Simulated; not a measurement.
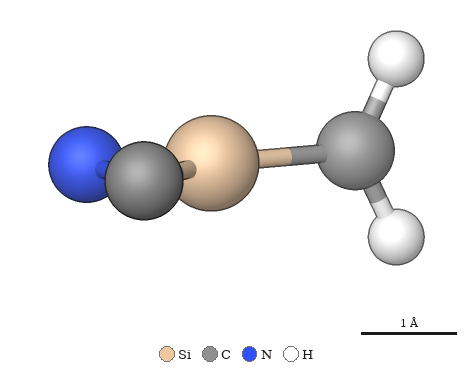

This is the input geometry for a relaxation of C$_{2}$H$_{2}$NSi (charge +1). Style: ball-and-stick. Shown at a tilt.



All numbers below come from RKS PBE-D4/def2-SVP.

Input file:
```yaml
crystal:
  periodic: [false, false, false]
  atoms:
    - {symbol: Si, position_ang: [0.481720, -0.504081, -0.065422]}
    - {symbol: C, position_ang: [-0.816963, 0.692158, 0.109423]}
    - {symbol: C, position_ang: [1.894994, -0.825411, -0.249643]}
    - {symbol: N, position_ang: [0.934312, -1.737866, -0.130430]}
    - {symbol: H, position_ang: [-1.248819, 1.054964, -0.788058]}
    - {symbol: H, position_ang: [-1.005376, 1.043923, 1.091442]}
basis:
  gaussian: {orbitals: def2-SVP}
total_charge: 1
hamiltonian: {xc: pbe, dispersion: d4}
relax: {f_tol: 0.03, max_steps: 250}
```

Run as
```bash
dft run in.yaml --threads 2 --pin off --events-out ev --progress --plain --max-ram 4352MiB
```

Q: What does the optimiser find from here?

A: The atom that moves furthest after the best rigid fit is Si1 (0.53 Å). By element the largest moves are Si 0.53 Å, C 0.49 Å, H 0.18 Å, N 0.12 Å. Among the contacts that change: Si1–N4 1.316 → 1.851 Å, Si1–C3 1.461 → 1.897 Å, C3–N4 1.330 → 1.223 Å, C2–H5 1.060 → 1.112 Å. Bond angles that change, for instance: C2–Si1–N4 152.7° → 122.3°, C3–Si1–N4 57.0° → 38.1°, Si1–C3–N4 56.0° → 68.9°. Over 10 accepted moves (12 points after the start) the energy falls by 8.303 eV. The largest force component goes from 36 to 0.015 eV/Å. The line search rejected the trial steps at points 8, 11 of the run, counted from 0.

History of the run:

```csv
step,"E − E(0), eV","largest force component, eV/Å",note
0,0.0000,35.6704,
1,-5.1531,15.4121,
2,-7.6713,5.5288,
3,-8.0816,1.2092,
4,-8.2105,0.8433,
5,-8.2222,0.7258,
6,-8.2702,0.5089,
7,-8.2924,0.6580,
8,-8.2839,0.5508,rejected
9,-8.3014,0.1681,
10,-8.3021,0.0788,
11,-8.3010,0.2654,rejected
12,-8.3034,0.0149,
```

Final geometry:

```xyz
6

Si    0.6752   -0.0121   -0.0852
C    -0.9192    0.6422    0.1240
C     2.0777   -1.2758   -0.2759
N     0.9976   -1.8341   -0.1426
H    -1.4148    1.1044   -0.7570
H    -1.1766    1.0991    1.1039
```

After the run, drawn alike:

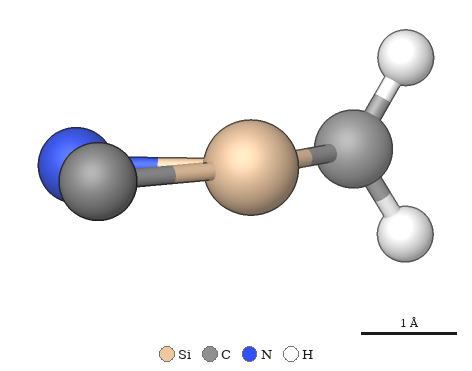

Cost: the run behind this (6 atoms in its input) took 13 s of wall time on 2 threads of Arm Neoverse V2. The host was shared, and the program was a development build.
